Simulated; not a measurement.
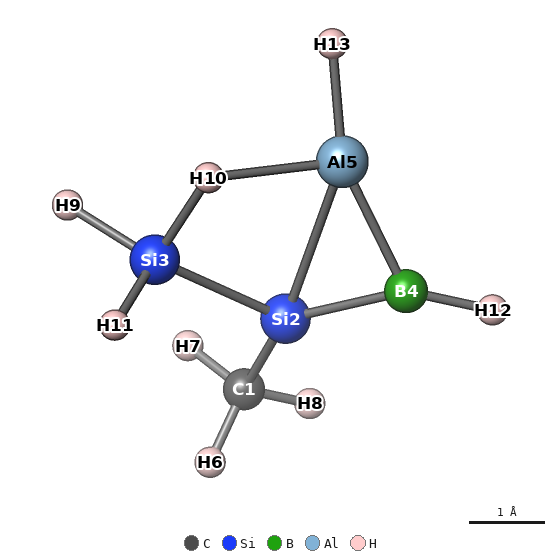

Orthographic view. Atoms fade into the background with distance from the viewer. Computed geometry: PBE-D4/def2-SVP optimisation. No frequency run is at hand to confirm it as a minimum.

Give the geometry as a Z-matrix, atoms in numerical order, with these reference atoms: 2 to 1; 3 to 2, 1; 4 to 2, 1, 3; 5 to 4, 2, 1; 6 to 1, 2, 4; 7 to 1, 6, 2; 8 to 1, 7, 6; 9 to 3, 2, 4; 10 to 3, 9, 2; 11 to 3, 9, 10; 12 to 4, 2, 1; 13 to 5, 10, 3.

```
C  
Si   1   1.899
Si   2   2.329   1   114.5
B    2   1.887   1   137.9   3   172.3
Al   4   2.025   2    87.5   1   150.7
H    1   1.110   2   110.7   4   102.7
H    1   1.109   6   108.3   2  -122.0
H    1   1.108   7   108.8   6   117.8
H    3   1.508   2   120.6   4   138.1
H    3   1.571   9   104.0   2   113.4
H    3   1.508   9   107.9  10   104.6
H    4   1.213   2   131.4   1     5.2
H    5   1.603  10    88.5   3   141.9
```

A run of the calculation behind this (13 atoms in its input) took 35 s (wall time) on 4 threads of Arm Neoverse V1. Command: `dft run in.yaml --threads 4 --pin off --events-out ev --progress --plain --max-ram 10444MiB`. The host was shared, and the program was a development build.
